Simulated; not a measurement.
## Molecular dynamics, with input and output: Ge$_{2}$H$_{4}$Cl$_{3}$F (part 1 of 3)

The run: molecular dynamics of Ge$_{2}$H$_{4}$Cl$_{3}$F. Method and program: RHF/def2-SVP.

It belongs to a series of runs on one base structure; here: dynamics from the highest image of the converged band. Figures and captions count atoms from 1; the log counts them from 0 in places.

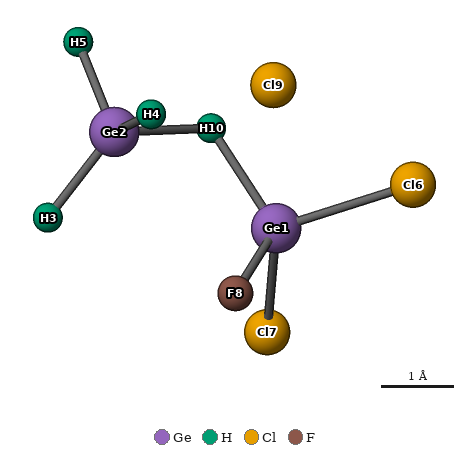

**Figure 1.** The input geometry (ball-and-stick view, seen at a tilt; atoms are numbered from 1 in the order of the input). Sticks mark near contacts. Bond lengths as drawn: Cl–Ge 2.11 Å, F–Ge 1.74 Å and Ge–H 1.52 to 1.88 Å.

Key numbers:

- outcome: finished
- mean temperature over the second half: 2425 K
- trajectory: 200 steps, 100 fs
- ensemble: nve
- temperature in the input: 300.0 K
- time step: 0.5 fs
- potential energy (last step): −153202.0745 eV
- mean-field energy (last step): −153202.0745 eV
- largest force (length of the vector) (last step): 3.321 eV/Å
- hardware: 4 threads of Arm Neoverse V1, 24 GiB of memory available, shared host
- wall time: 11 min (CPU time 40 min)
- peak memory: 0.59 GiB

So short a trajectory is not equilibrated.

Input:
```yaml
crystal:
  periodic: [false, false, false]
  atoms:
    - { symbol: Ge, position_ang: [0.201061, 0.410685, 0.107794] }
    - { symbol: Ge, position_ang: [0.069942, -0.091843, 2.8156] }
    - { symbol: H, position_ang: [-1.444426, -0.201186, 2.85538] }
    - { symbol: H, position_ang: [0.811021, -1.41514, 2.736302] }
    - { symbol: H, position_ang: [0.642036, 0.869649, 3.846295] }
    - { symbol: Cl, position_ang: [1.922529, -0.130017, -0.989983] }
    - { symbol: Cl, position_ang: [-1.28019, 1.58447, -0.834753] }
    - { symbol: F, position_ang: [-0.612718, -1.119766, 0.23329] }
    - { symbol: Cl, position_ang: [1.434786, 2.631267, 1.034906] }
    - { symbol: H, position_ang: [0.683959, 1.176881, 1.577467] }
basis:
  gaussian: { orbitals: def2-SVP }
hamiltonian:
  xc: hf
md:
  timestep: 0.5
  n_steps: 200
  ensemble: nve
  temperature: 300.0
  initial_velocities: maxwell_boltzmann
  seed: 3018
```

Launched with:
```bash
dft run input.yaml --threads 4 --pin off --max-ram 5120MiB --backend cpu --events-out ev --progress --plain --runs-dir out
```

What the program printed:
```
Engine: dft, aarch64-unknown-linux-gnu
Functional definition: HF
  exchange = exact_x
  correlation = 0
1547 factors; integrals over basis functions are off by at most 3.3e-4 eV
mean field evaluation 1: about -153195.9950 eV, gradient 3.7e1 eV
mean field evaluation 2: about -153196.0512 eV, gradient 3.8e1 eV
mean field evaluation 4: about -153199.6682 eV, gradient 2.8e0 eV
mean field evaluation 8: about -153199.7090 eV, gradient 5.1e-4 eV
mean field -153199.70895145 eV, -5629.9854614734 hartree, gradient 3.4e-5 eV, S^2 0.000000; 0 other end points of the search recorded, 0 dependent functions left out
the calculation of the forces begins
reference -153199.70895145 eV, -5629.9854614734 hartree; 64, 64 occupied and 88, 88 virtual orbitals, 1547 factors
md step     0: t =     0.00 fs  T =   300.0 K  F+E_penalty+E_count = -153199.70895145 eV  E_kin = 0.310224 eV  conserved = -153199.39872745 eV  (36 SCF iters)
these checks for a lower state are left out or cut short: starts, cluster_reference, orbital_swaps, neighbouring_geometries, increment
1547 factors; integrals over basis functions are off by at most 3.3e-4 eV
mean field evaluation 16: about -153199.7064 eV, gradient 4.5e-3 eV
mean field -153199.70638082 eV, -5629.9853670044 hartree, gradient 6.2e-5 eV, S^2 0.000000; 0 other end points of the search recorded, 0 dependent functions left out
the calculation of the forces begins
reference -153199.70638082 eV, -5629.9853670044 hartree; 64, 64 occupied and 88, 88 virtual orbitals, 1547 factors
md step     1: t =     0.50 fs  T =   297.5 K  F+E_penalty+E_count = -153199.70638082 eV  E_kin = 0.307671 eV  conserved = -153199.39871014 eV  (39 SCF iters)
[... from here on the SCF iterations and repeated set-up lines of each step are left out, up to the last step ...]
md step     2: t =     1.00 fs  T =   290.4 K  F+E_penalty+E_count = -153199.69895158 eV  E_kin = 0.300303 eV  conserved = -153199.39864834 eV  (38 SCF iters)
md step     3: t =     1.50 fs  T =   279.6 K  F+E_penalty+E_count = -153199.68766011 eV  E_kin = 0.289114 eV  conserved = -153199.39854648 eV  (39 SCF iters)
md step     4: t =     2.00 fs  T =   266.6 K  F+E_penalty+E_count = -153199.67413086 eV  E_kin = 0.275716 eV  conserved = -153199.39841505 eV  (39 SCF iters)
md step     5: t =     2.50 fs  T =   253.5 K  F+E_penalty+E_count = -153199.66044646 eV  E_kin = 0.262176 eV  conserved = -153199.39827031 eV  (38 SCF iters)
md step     6: t =     3.00 fs  T =   242.5 K  F+E_penalty+E_count = -153199.64889500 eV  E_kin = 0.250765 eV  conserved = -153199.39813031 eV  (38 SCF iters)
md step     7: t =     3.50 fs  T =   235.6 K  F+E_penalty+E_count = -153199.64168775 eV  E_kin = 0.243676 eV  conserved = -153199.39801159 eV  (37 SCF iters)
md step     8: t =     4.00 fs  T =   234.8 K  F+E_penalty+E_count = -153199.64070808 eV  E_kin = 0.242784 eV  conserved = -153199.39792453 eV  (37 SCF iters)
md step     9: t =     4.50 fs  T =   241.3 K  F+E_penalty+E_count = -153199.64735430 eV  E_kin = 0.249483 eV  conserved = -153199.39787122 eV  (37 SCF iters)
md step    10: t =     5.00 fs  T =   255.9 K  F+E_penalty+E_count = -153199.66250914 eV  E_kin = 0.264662 eV  conserved = -153199.39784739 eV  (37 SCF iters)
md step    11: t =     5.50 fs  T =   279.3 K  F+E_penalty+E_count = -153199.68661924 eV  E_kin = 0.288774 eV  conserved = -153199.39784505 eV  (36 SCF iters)
md step    12: t =     6.00 fs  T =   311.3 K  F+E_penalty+E_count = -153199.71982366 eV  E_kin = 0.321961 eV  conserved = -153199.39786289 eV  (37 SCF iters)
md step    13: t =     6.50 fs  T =   352.1 K  F+E_penalty+E_count = -153199.76200311 eV  E_kin = 0.364086 eV  conserved = -153199.39791689 eV  (37 SCF iters)
md step    14: t =     7.00 fs  T =   400.9 K  F+E_penalty+E_count = -153199.81258874 eV  E_kin = 0.414536 eV  conserved = -153199.39805232 eV  (37 SCF iters)
md step    15: t =     7.50 fs  T =   456.1 K  F+E_penalty+E_count = -153199.86995705 eV  E_kin = 0.471605 eV  conserved = -153199.39835237 eV  (36 SCF iters)
md step    16: t =     8.00 fs  T =   513.9 K  F+E_penalty+E_count = -153199.93031869 eV  E_kin = 0.531397 eV  conserved = -153199.39892172 eV  (37 SCF iters)
md step    17: t =     8.50 fs  T =   567.2 K  F+E_penalty+E_count = -153199.98636448 eV  E_kin = 0.586542 eV  conserved = -153199.39982274 eV  (37 SCF iters)
md step    18: t =     9.00 fs  T =   605.1 K  F+E_penalty+E_count = -153200.02668893 eV  E_kin = 0.625769 eV  conserved = -153199.40091976 eV  (36 SCF iters)
md step    19: t =     9.50 fs  T =   615.5 K  F+E_penalty+E_count = -153200.03815694 eV  E_kin = 0.636457 eV  conserved = -153199.40169974 eV  (37 SCF iters)
md step    20: t =    10.00 fs  T =   592.1 K  F+E_penalty+E_count = -153200.01355285 eV  E_kin = 0.612244 eV  conserved = -153199.40130918 eV  (35 SCF iters)
md step    21: t =    10.50 fs  T =   545.5 K  F+E_penalty+E_count = -153199.96331623 eV  E_kin = 0.564108 eV  conserved = -153199.39920781 eV  (35 SCF iters)
md step    22: t =    11.00 fs  T =   508.0 K  F+E_penalty+E_count = -153199.92158470 eV  E_kin = 0.525311 eV  conserved = -153199.39627338 eV  (36 SCF iters)
md step    23: t =    11.50 fs  T =   519.5 K  F+E_penalty+E_count = -153199.93204462 eV  E_kin = 0.537235 eV  conserved = -153199.39481009 eV  (36 SCF iters)
md step    24: t =    12.00 fs  T =   598.7 K  F+E_penalty+E_count = -153200.01548522 eV  E_kin = 0.619144 eV  conserved = -153199.39634072 eV  (35 SCF iters)
md step    25: t =    12.50 fs  T =   724.9 K  F+E_penalty+E_count = -153200.14935192 eV  E_kin = 0.749626 eV  conserved = -153199.39972568 eV  (35 SCF iters)
md step    26: t =    13.00 fs  T =   852.1 K  F+E_penalty+E_count = -153200.28363395 eV  E_kin = 0.881107 eV  conserved = -153199.40252671 eV  (35 SCF iters)
md step    27: t =    13.50 fs  T =   939.8 K  F+E_penalty+E_count = -153200.37527320 eV  E_kin = 0.971826 eV  conserved = -153199.40344712 eV  (36 SCF iters)
md step    28: t =    14.00 fs  T =   972.1 K  F+E_penalty+E_count = -153200.40802272 eV  E_kin = 1.005257 eV  conserved = -153199.40276555 eV  (37 SCF iters)
md step    29: t =    14.50 fs  T =   956.0 K  F+E_penalty+E_count = -153200.38995098 eV  E_kin = 0.988602 eV  conserved = -153199.40134904 eV  (36 SCF iters)
md step    30: t =    15.00 fs  T =   910.4 K  F+E_penalty+E_count = -153200.34132728 eV  E_kin = 0.941450 eV  conserved = -153199.39987688 eV  (37 SCF iters)
md step    31: t =    15.50 fs  T =   856.5 K  F+E_penalty+E_count = -153200.28431679 eV  E_kin = 0.885643 eV  conserved = -153199.39867351 eV  (37 SCF iters)
md step    32: t =    16.00 fs  T =   812.2 K  F+E_penalty+E_count = -153200.23765542 eV  E_kin = 0.839834 eV  conserved = -153199.39782134 eV  (37 SCF iters)
md step    33: t =    16.50 fs  T =   790.7 K  F+E_penalty+E_count = -153200.21499834 eV  E_kin = 0.817697 eV  conserved = -153199.39730143 eV  (37 SCF iters)
md step    34: t =    17.00 fs  T =   800.6 K  F+E_penalty+E_count = -153200.22494822 eV  E_kin = 0.827871 eV  conserved = -153199.39707739 eV  (37 SCF iters)
md step    35: t =    17.50 fs  T =   845.5 K  F+E_penalty+E_count = -153200.27146981 eV  E_kin = 0.874342 eV  conserved = -153199.39712776 eV  (37 SCF iters)
md step    36: t =    18.00 fs  T =   925.1 K  F+E_penalty+E_count = -153200.35412720 eV  E_kin = 0.956674 eV  conserved = -153199.39745360 eV  (37 SCF iters)
md step    37: t =    18.50 fs  T =  1034.7 K  F+E_penalty+E_count = -153200.46801734 eV  E_kin = 1.069947 eV  conserved = -153199.39807037 eV  (37 SCF iters)
md step    38: t =    19.00 fs  T =  1164.8 K  F+E_penalty+E_count = -153200.60352767 eV  E_kin = 1.204543 eV  conserved = -153199.39898454 eV  (37 SCF iters)
md step    39: t =    19.50 fs  T =  1301.8 K  F+E_penalty+E_count = -153200.74627659 eV  E_kin = 1.346124 eV  conserved = -153199.40015212 eV  (37 SCF iters)
md step    40: t =    20.00 fs  T =  1427.8 K  F+E_penalty+E_count = -153200.87791263 eV  E_kin = 1.476510 eV  conserved = -153199.40140234 eV  (36 SCF iters)
md step    41: t =    20.50 fs  T =  1524.5 K  F+E_penalty+E_count = -153200.97885424 eV  E_kin = 1.576493 eV  conserved = -153199.40236169 eV  (35 SCF iters)
md step    42: t =    21.00 fs  T =  1577.8 K  F+E_penalty+E_count = -153201.03399093 eV  E_kin = 1.631520 eV  conserved = -153199.40247048 eV  (35 SCF iters)
md step    43: t =    21.50 fs  T =  1585.5 K  F+E_penalty+E_count = -153201.04082220 eV  E_kin = 1.639549 eV  conserved = -153199.40127274 eV  (35 SCF iters)
md step    44: t =    22.00 fs  T =  1563.3 K  F+E_penalty+E_count = -153201.01562486 eV  E_kin = 1.616625 eV  conserved = -153199.39900020 eV  (35 SCF iters)
md step    45: t =    22.50 fs  T =  1540.2 K  F+E_penalty+E_count = -153200.98963238 eV  E_kin = 1.592734 eV  conserved = -153199.39689857 eV  (35 SCF iters)
md step    46: t =    23.00 fs  T =  1542.5 K  F+E_penalty+E_count = -153200.99155577 eV  E_kin = 1.595109 eV  conserved = -153199.39644687 eV  (35 SCF iters)
md step    47: t =    23.50 fs  T =  1575.9 K  F+E_penalty+E_count = -153201.02754301 eV  E_kin = 1.629635 eV  conserved = -153199.39790839 eV  (35 SCF iters)
md step    48: t =    24.00 fs  T =  1622.3 K  F+E_penalty+E_count = -153201.07760603 eV  E_kin = 1.677541 eV  conserved = -153199.40006514 eV  (35 SCF iters)
md step    49: t =    24.50 fs  T =  1654.1 K  F+E_penalty+E_count = -153201.11195891 eV  E_kin = 1.710450 eV  conserved = -153199.40150914 eV  (29 SCF iters)
md step    50: t =    25.00 fs  T =  1652.5 K  F+E_penalty+E_count = -153201.11050266 eV  E_kin = 1.708766 eV  conserved = -153199.40173697 eV  (29 SCF iters)
md step    51: t =    25.50 fs  T =  1614.4 K  F+E_penalty+E_count = -153201.07049659 eV  E_kin = 1.669437 eV  conserved = -153199.40105918 eV  (29 SCF iters)
md step    52: t =    26.00 fs  T =  1549.8 K  F+E_penalty+E_count = -153201.00265900 eV  E_kin = 1.602644 eV  conserved = -153199.40001457 eV  (29 SCF iters)
md step    53: t =    26.50 fs  T =  1474.2 K  F+E_penalty+E_count = -153200.92345543 eV  E_kin = 1.524453 eV  conserved = -153199.39900287 eV  (29 SCF iters)
md step    54: t =    27.00 fs  T =  1403.0 K  F+E_penalty+E_count = -153200.84906617 eV  E_kin = 1.450853 eV  conserved = -153199.39821274 eV  (30 SCF iters)
md step    55: t =    27.50 fs  T =  1348.7 K  F+E_penalty+E_count = -153200.79234921 eV  E_kin = 1.394661 eV  conserved = -153199.39768848 eV  (30 SCF iters)
md step    56: t =    28.00 fs  T =  1319.6 K  F+E_penalty+E_count = -153200.76198159 eV  E_kin = 1.364568 eV  conserved = -153199.39741376 eV  (30 SCF iters)
md step    57: t =    28.50 fs  T =  1320.3 K  F+E_penalty+E_count = -153200.76261970 eV  E_kin = 1.365267 eV  conserved = -153199.39735301 eV  (30 SCF iters)
md step    58: t =    29.00 fs  T =  1351.8 K  F+E_penalty+E_count = -153200.79531905 eV  E_kin = 1.397826 eV  conserved = -153199.39749285 eV  (30 SCF iters)
md step    59: t =    29.50 fs  T =  1411.8 K  F+E_penalty+E_count = -153200.85774404 eV  E_kin = 1.459900 eV  conserved = -153199.39784362 eV  (30 SCF iters)
md step    60: t =    30.00 fs  T =  1494.7 K  F+E_penalty+E_count = -153200.94405055 eV  E_kin = 1.545621 eV  conserved = -153199.39842987 eV  (30 SCF iters)
md step    61: t =    30.50 fs  T =  1591.0 K  F+E_penalty+E_count = -153201.04454803 eV  E_kin = 1.645270 eV  conserved = -153199.39927819 eV  (30 SCF iters)
md step    62: t =    31.00 fs  T =  1687.6 K  F+E_penalty+E_count = -153201.14550261 eV  E_kin = 1.745153 eV  conserved = -153199.40034974 eV  (30 SCF iters)
md step    63: t =    31.50 fs  T =  1768.3 K  F+E_penalty+E_count = -153201.22997837 eV  E_kin = 1.828527 eV  conserved = -153199.40145104 eV  (30 SCF iters)
md step    64: t =    32.00 fs  T =  1817.0 K  F+E_penalty+E_count = -153201.28103197 eV  E_kin = 1.878884 eV  conserved = -153199.40214752 eV  (29 SCF iters)
md step    65: t =    32.50 fs  T =  1824.4 K  F+E_penalty+E_count = -153201.28836929 eV  E_kin = 1.886550 eV  conserved = -153199.40181886 eV  (29 SCF iters)
md step    66: t =    33.00 fs  T =  1796.0 K  F+E_penalty+E_count = -153201.25725061 eV  E_kin = 1.857176 eV  conserved = -153199.40007437 eV  (29 SCF iters)
md step    67: t =    33.50 fs  T =  1756.1 K  F+E_penalty+E_count = -153201.21336617 eV  E_kin = 1.815908 eV  conserved = -153199.39745846 eV  (29 SCF iters)
md step    68: t =    34.00 fs  T =  1739.3 K  F+E_penalty+E_count = -153201.19417011 eV  E_kin = 1.798562 eV  conserved = -153199.39560800 eV  (29 SCF iters)
md step    69: t =    34.50 fs  T =  1769.4 K  F+E_penalty+E_count = -153201.22570121 eV  E_kin = 1.829718 eV  conserved = -153199.39598277 eV  (29 SCF iters)
md step    70: t =    35.00 fs  T =  1841.6 K  F+E_penalty+E_count = -153201.30262564 eV  E_kin = 1.904328 eV  conserved = -153199.39829728 eV  (29 SCF iters)
md step    71: t =    35.50 fs  T =  1925.6 K  F+E_penalty+E_count = -153201.39210152 eV  E_kin = 1.991261 eV  conserved = -153199.40084058 eV  (29 SCF iters)
md step    72: t =    36.00 fs  T =  1987.4 K  F+E_penalty+E_count = -153201.45734814 eV  E_kin = 2.055143 eV  conserved = -153199.40220495 eV  (29 SCF iters)
md step    73: t =    36.50 fs  T =  2007.4 K  F+E_penalty+E_count = -153201.47794515 eV  E_kin = 2.075780 eV  conserved = -153199.40216554 eV  (29 SCF iters)
md step    74: t =    37.00 fs  T =  1985.1 K  F+E_penalty+E_count = -153201.45404017 eV  E_kin = 2.052791 eV  conserved = -153199.40124868 eV  (29 SCF iters)
md step    75: t =    37.50 fs  T =  1933.4 K  F+E_penalty+E_count = -153201.39934091 eV  E_kin = 1.999283 eV  conserved = -153199.40005811 eV  (29 SCF iters)
md step    76: t =    38.00 fs  T =  1869.6 K  F+E_penalty+E_count = -153201.33227369 eV  E_kin = 1.933302 eV  conserved = -153199.39897164 eV  (30 SCF iters)
md step    77: t =    38.50 fs  T =  1810.3 K  F+E_penalty+E_count = -153201.27008637 eV  E_kin = 1.871945 eV  conserved = -153199.39814186 eV  (30 SCF iters)
md step    78: t =    39.00 fs  T =  1768.4 K  F+E_penalty+E_count = -153201.22623428 eV  E_kin = 1.828641 eV  conserved = -153199.39759282 eV  (31 SCF iters)
md step    79: t =    39.50 fs  T =  1752.7 K  F+E_penalty+E_count = -153201.20977431 eV  E_kin = 1.812472 eV  conserved = -153199.39730238 eV  (32 SCF iters)
md step    80: t =    40.00 fs  T =  1768.1 K  F+E_penalty+E_count = -153201.22555772 eV  E_kin = 1.828310 eV  conserved = -153199.39724809 eV  (31 SCF iters)
md step    81: t =    40.50 fs  T =  1815.2 K  F+E_penalty+E_count = -153201.27449855 eV  E_kin = 1.877071 eV  conserved = -153199.39742752 eV  (29 SCF iters)
md step    82: t =    41.00 fs  T =  1891.3 K  F+E_penalty+E_count = -153201.35359828 eV  E_kin = 1.955738 eV  conserved = -153199.39786077 eV  (29 SCF iters)
md step    83: t =    41.50 fs  T =  1989.3 K  F+E_penalty+E_count = -153201.45568903 eV  E_kin = 2.057114 eV  conserved = -153199.39857482 eV  (30 SCF iters)
md step    84: t =    42.00 fs  T =  2098.1 K  F+E_penalty+E_count = -153201.56912490 eV  E_kin = 2.169556 eV  conserved = -153199.39956852 eV  (31 SCF iters)
md step    85: t =    42.50 fs  T =  2202.2 K  F+E_penalty+E_count = -153201.67799334 eV  E_kin = 2.277251 eV  conserved = -153199.40074202 eV  (28 SCF iters)
md step    86: t =    43.00 fs  T =  2284.2 K  F+E_penalty+E_count = -153201.76389388 eV  E_kin = 2.362092 eV  conserved = -153199.40180202 eV  (28 SCF iters)
md step    87: t =    43.50 fs  T =  2329.0 K  F+E_penalty+E_count = -153201.81059760 eV  E_kin = 2.408383 eV  conserved = -153199.40221413 eV  (28 SCF iters)
md step    88: t =    44.00 fs  T =  2331.2 K  F+E_penalty+E_count = -153201.81200130 eV  E_kin = 2.410615 eV  conserved = -153199.40138606 eV  (29 SCF iters)
md step    89: t =    44.50 fs  T =  2302.6 K  F+E_penalty+E_count = -153201.78034164 eV  E_kin = 2.381110 eV  conserved = -153199.39923118 eV  (28 SCF iters)
md step    90: t =    45.00 fs  T =  2272.4 K  F+E_penalty+E_count = -153201.74658507 eV  E_kin = 2.349818 eV  conserved = -153199.39676697 eV  (29 SCF iters)
md step    91: t =    45.50 fs  T =  2272.3 K  F+E_penalty+E_count = -153201.74546125 eV  E_kin = 2.349733 eV  conserved = -153199.39572838 eV  (29 SCF iters)
md step    92: t =    46.00 fs  T =  2315.6 K  F+E_penalty+E_count = -153201.79148634 eV  E_kin = 2.394526 eV  conserved = -153199.39696056 eV  (29 SCF iters)
md step    93: t =    46.50 fs  T =  2386.8 K  F+E_penalty+E_count = -153201.86757256 eV  E_kin = 2.468097 eV  conserved = -153199.39947573 eV  (30 SCF iters)
md step    94: t =    47.00 fs  T =  2453.3 K  F+E_penalty+E_count = -153201.93840826 eV  E_kin = 2.536857 eV  conserved = -153199.40155144 eV  (30 SCF iters)
md step    95: t =    47.50 fs  T =  2487.3 K  F+E_penalty+E_count = -153201.97433801 eV  E_kin = 2.572059 eV  conserved = -153199.40227944 eV  (30 SCF iters)
md step    96: t =    48.00 fs  T =  2478.5 K  F+E_penalty+E_count = -153201.96481067 eV  E_kin = 2.562987 eV  conserved = -153199.40182412 eV  (30 SCF iters)
md step    97: t =    48.50 fs  T =  2433.1 K  F+E_penalty+E_count = -153201.91680752 eV  E_kin = 2.516020 eV  conserved = -153199.40078768 eV  (30 SCF iters)
md step    98: t =    49.00 fs  T =  2366.1 K  F+E_penalty+E_count = -153201.84640961 eV  E_kin = 2.446733 eV  conserved = -153199.39967674 eV  (30 SCF iters)
md step    99: t =    49.50 fs  T =  2294.3 K  F+E_penalty+E_count = -153201.77124727 eV  E_kin = 2.372466 eV  conserved = -153199.39878162 eV  (30 SCF iters)
md step   100: t =    50.00 fs  T =  2232.0 K  F+E_penalty+E_count = -153201.70621269 eV  E_kin = 2.308092 eV  conserved = -153199.39812043 eV  (32 SCF iters)
md step   101: t =    50.50 fs  T =  2189.9 K  F+E_penalty+E_count = -153201.66223574 eV  E_kin = 2.264526 eV  conserved = -153199.39771021 eV  (35 SCF iters)
md step   102: t =    51.00 fs  T =  2174.6 K  F+E_penalty+E_count = -153201.64618229 eV  E_kin = 2.248664 eV  conserved = -153199.39751828 eV  (35 SCF iters)
md step   103: t =    51.50 fs  T =  2189.2 K  F+E_penalty+E_count = -153201.66129003 eV  E_kin = 2.263765 eV  conserved = -153199.39752459 eV  (35 SCF iters)
```
